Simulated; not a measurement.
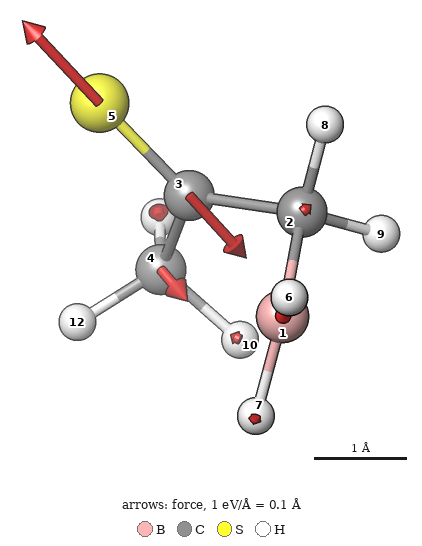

Starting geometry of C3H7BS (coarse preliminary run) with the computed forces as red arrows. A ball-and-stick model, seen from a free direction.

The start comes from a force field.

Theory: RKS PBE-D4/def2-SVP. (force threshold 0.03 eV/Å; at most 200 steps)

**What follows when this structure is relaxed?**

It isn't relaxed: the largest force vector, on the S atom, is 12.97 eV/Å. The final displacements have little in common with the starting forces (cosine between the two patterns 0.08). The largest move after the best rigid fit is that of an H atom, 0.97 Å. Largest moves by element: H 0.97 Å, S 0.40 Å, C 0.21 Å, B 0.15 Å. Near-neighbour distances that change, for instance: C–S 1.451 → 1.645 Å, C–H 1.040 → 1.113 Å, C–H 1.163 → 1.112 Å, B–H 1.173 → 1.217 Å. Bond angles that change, for instance: B–C–H 109.0° → 98.8°, C–C–C 123.6° → 116.3°, C–C–S 115.3° → 122.6°. Among other motions, groups turn about C–C by about 50°, B–C by about 35°. Over 12 accepted moves (15 points after the start) the energy falls by 1.559 eV. Largest force component: 11 eV/Å at the start, 0.015 eV/Å at the end. The line search rejected the trial steps at points 6, 10, 13 of the run, counted from 0.

The run behind this (12 atoms in its input) took 21 s on 4 threads of Arm Neoverse V1. Launch command: `dft run in.yaml --threads 4 --pin off --events-out ev --progress --plain --max-ram 10444MiB`. The host was shared with other jobs. The program was a development build.
